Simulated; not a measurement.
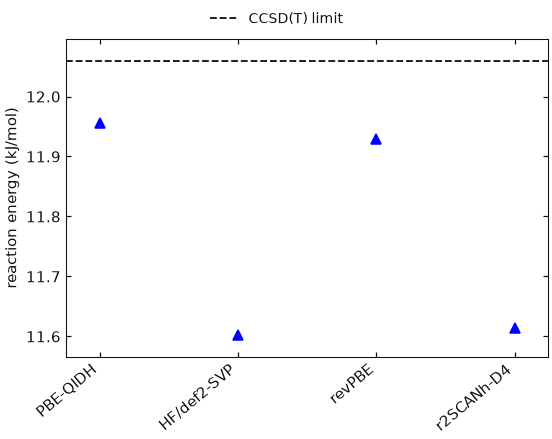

Electronic reaction energy of Si₂H₆SO (O[SiH]([SiH3])S) → Si₂H₆SO (O[SiH2][SiH2]S) (SMILES in brackets) at several levels (functionals in def2-TZVPP unless a basis is named), isolated molecules at PBE0-D4 triple-zeta geometries, minima by their frequencies, no zero-point or thermal terms. The line is frozen-core CCSD(T) at the basis limit (MP2 extrapolated from triple and quadruple zeta, plus CCSD(T) less MP2 in a smaller set). PBE-QIDH holds a correlation term that converges slowly with the basis, so part of the distance to the limit is basis error. No dispersion term is added to PBE-QIDH and revPBE. The distance of HF/def2-SVP to the limit includes basis error.

**What range do the values span, the line included?**

From 11.6 kJ/mol (HF/def2-SVP) to 12.1 kJ/mol (CCSD(T) limit).

**Which level comes closest to the line (CCSD(T) limit), and which misses most?**

Closest PBE-QIDH (12.0 kJ/mol) and revPBE (11.9 kJ/mol), against 12.1 kJ/mol; farthest HF/def2-SVP (11.6 kJ/mol).

Note: one conformer of each flexible molecule.
